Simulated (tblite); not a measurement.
**Dissociation calculation, with input and output: CH₈OSi₂**

System: CH₈OSi₂, SMILES OC[SiH2][SiH3].
Method: GFN1-xTB, U-SCC (tblite 0.8.0).

The geometry comes from this level: GFN2-xTB.

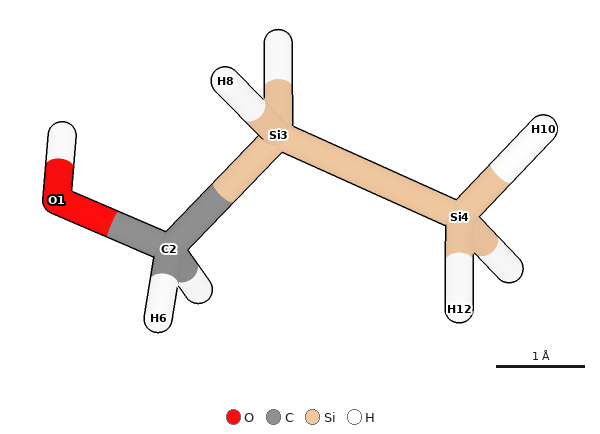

*The input geometry (stick view, seen at a tilt; atoms are numbered from 1 in the order of the input).*

**Input file (xtb_job.py)**
```python
"""GFN1-xTB bond snapping energies"""
import json
import numpy as np
from tblite.interface import Calculator

symbols = ["O", "C", "Si", "Si", "H", "H", "H", "H", "H", "H", "H", "H"]
numbers = np.array([8, 6, 14, 14, 1, 1, 1, 1, 1, 1, 1, 1])
positions = np.array([
    [-0.554680, 2.609360, 0.024210],
    [0.072770, 1.415300, 0.464430],
    [-0.414570, -0.085860, -0.622440],
    [0.676130, -2.004330, 0.054190],
    [-1.507830, 2.476730, 0.032830],
    [1.143180, 1.616840, 0.398170],
    [-0.151860, 1.243680, 1.526960],
    [-0.172720, 0.319290, -2.012000],
    [-1.884730, -0.169740, -0.501800],
    [0.273900, -3.151530, -0.762240],
    [0.385800, -2.363780, 1.446030],
    [2.134610, -1.905950, -0.048340],
]) / 0.5291772

def run(atoms, charge, uhf):
    calculator = Calculator("GFN1-xTB", numbers[atoms], positions[atoms], charge=charge, uhf=uhf)
    calculator.set("verbosity", 0)
    calculator.add("spin-polarization", 1.0)
    return calculator.singlepoint()

wfn = run(list(range(len(numbers))), 0, 0)
a, b = [0, 1, 2, 3, 4, 6, 7, 8, 9, 10, 11], [5]  # atoms on either side of the bond
channels = [[0, 1, 0, 1], [1, 0, -1, 0]]  # charge and unpaired electrons of a, then of b
print(f"whole molecule: E = {wfn.get('energy'):.8f} Eh")
print("fragment a:", " ".join(symbols[i] for i in a), "  fragment b:", " ".join(symbols[i] for i in b))
de = []
for qa, na, qb, nb in channels:
    ea, eb = run(a, qa, na).get("energy"), run(b, qb, nb).get("energy")
    de.append(float(ea + eb - wfn.get("energy")))
    print(f"a({qa:+d}, {na}) + b({qb:+d}, {nb}): E(a) = {ea:.6f}, E(b) = {eb:.6f} Eh, snapping energy {de[-1] * 27.211386:.3f} eV")
out = {k: np.asarray(wfn.get(k)).tolist() for k in ("energy", "gradient", "charges", "dipole", "orbital-energies", "orbital-occupations")}
out.update(symbols=symbols, positions=(positions * 0.529177210903).tolist(), snap=de)
json.dump(out, open("results.json", "w"))
```

Machine: 1 thread of Intel Xeon @ 2.50GHz (Skylake/Cascade Lake), 189 GiB of memory available, shared host.

Run as:
```bash
python xtb_job.py
```

**What the program printed**
```
whole molecule: E = -14.80589948 Eh
fragment a: O C Si Si H H H H H H H   fragment b: H
a(+0, 1) + b(+0, 1): E(a) = -14.195746, E(b) = -0.437242 Eh, snapping energy 4.705 eV
a(+1, 0) + b(-1, 0): E(a) = -13.694266, E(b) = -0.567809 Eh, snapping energy 14.798 eV
```

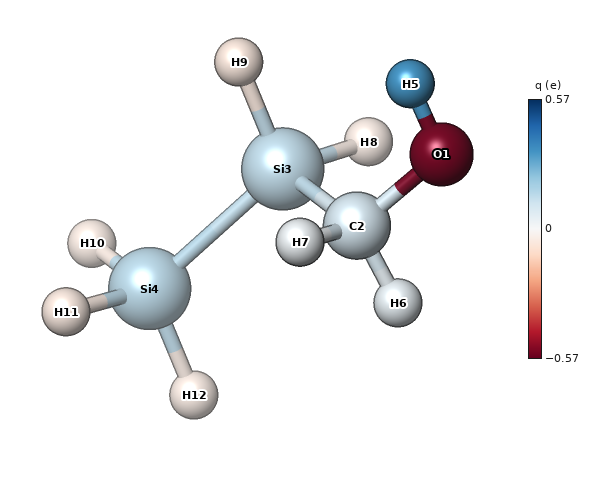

*Mulliken charges, as the colour of each atom (ball-and-stick view, seen at an oblique angle; atoms are numbered from 1 in the order of the input).*

By element: O −0.55, C +0.10, Si +0.16 to +0.18 and H −0.07 to +0.34 e.

**Results in brief**

```json
{"quantity": "outcome", "value": "converged"}
{"quantity": "total energy", "value": "−14.805899 hartree"}
{"quantity": "basis functions", "value": "42"}
{"quantity": "largest force", "value": "0.615 eV/Å"}
{"quantity": "HOMO", "value": "−11.39 eV"}
{"quantity": "LUMO", "value": "−7.32 eV"}
{"quantity": "dipole moment", "value": "1.82 D"}
{"quantity": "wall time", "value": "0.99 s"}
{"quantity": "peak memory", "value": "0.069 GiB"}
```
